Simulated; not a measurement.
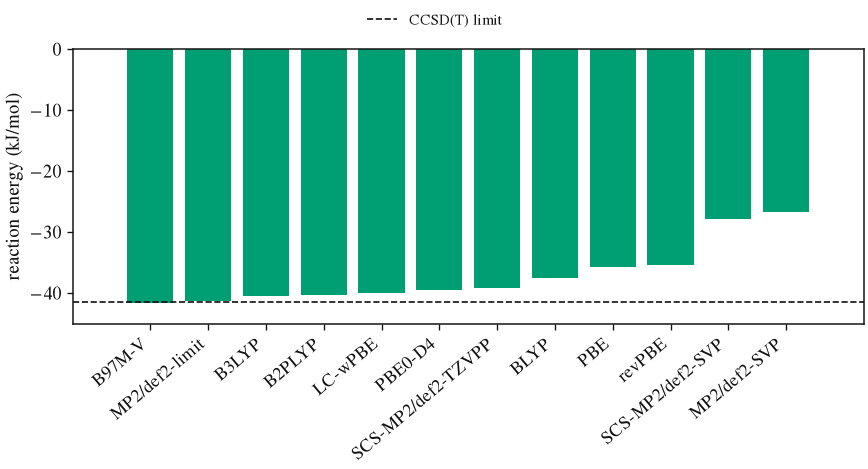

Electronic reaction energy of BHSBrCl (SB(Cl)Br) + CH₇FOSi₂ (C[Si](O)(F)[SiH3]) → CH₄BBrS (CB(S)Br) + Si₂H₄OClF (O[Si](F)([SiH3])Cl) (SMILES in brackets) at several levels (functionals in def2-TZVPP unless a basis is named), isolated molecules at PBE0-D4 triple-zeta geometries, minima by their frequencies, no zero-point or thermal terms. The line is frozen-core CCSD(T) at the basis limit (MP2 extrapolated from triple and quadruple zeta, plus CCSD(T) less MP2 in a smaller set). B2PLYP holds a correlation term that converges slowly with the basis, so part of the distance to the limit is basis error. No dispersion term is added to B3LYP, B2PLYP, LC-wPBE, BLYP, PBE and revPBE. The distance of SCS-MP2/def2-TZVPP, SCS-MP2/def2-SVP and MP2/def2-SVP to the limit includes basis error.

### Which level comes closest to the line (CCSD(T) limit), and which misses most?

Closest B97M-V (−41.7 kJ/mol), against −41.6 kJ/mol; farthest MP2/def2-SVP (−26.8 kJ/mol).

### Give the values.

```csv
level,kJ/mol,less CCSD(T) limit
B97M-V,−41.7,−0.1
MP2/def2-limit,−41.4,0.2
B3LYP,−40.6,1.0
B2PLYP,−40.4,1.2
LC-wPBE,−40.0,1.6
PBE0-D4,−39.5,2.1
SCS-MP2/def2-TZVPP,−39.3,2.3
BLYP,−37.6,4.0
PBE,−35.8,5.8
revPBE,−35.4,6.2
SCS-MP2/def2-SVP,−28.0,13.6
MP2/def2-SVP,−26.8,14.8
CCSD(T) limit,−41.6,0.0
```

Note: no scalar relativity up to krypton; outer-core shells are correlated without core-valence functions, which makes the correlated values less sure.
